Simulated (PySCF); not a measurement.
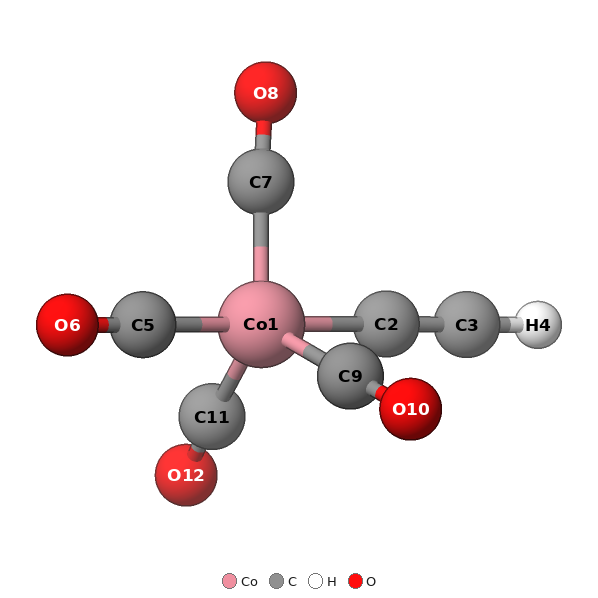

The species is neutral and a spin singlet. The computed structure is the end point of a PBE0-D3(BJ)/def2-SVP optimisation. No frequency run is at hand to confirm it as a minimum. Properties computed with delta-SCF UKS SCAN, pcX-2 on the ionised atom (unc-x2c-TZVPall on a metal), pcseg-1 elsewhere, spin-free X2C (PySCF 2.14.0).

Give the core-electron binding energies (to vacuum; p and d levels without spin–orbit splitting) of Co1 2p, C2 1s, C3 1s, C5 1s, O6 1s.

```
atom  level  binding energy (eV)
 Co1     2p                791.8
  C2     1s                289.9
  C3     1s                289.5
  C5     1s                294.5
  O6     1s                540.6
```

The PySCF run behind this (12 atoms in its input) took 79 s (wall time) on one thread of Intel Xeon 6975P-C, with a peak memory of 0.87 GiB. The host was shared with other jobs.
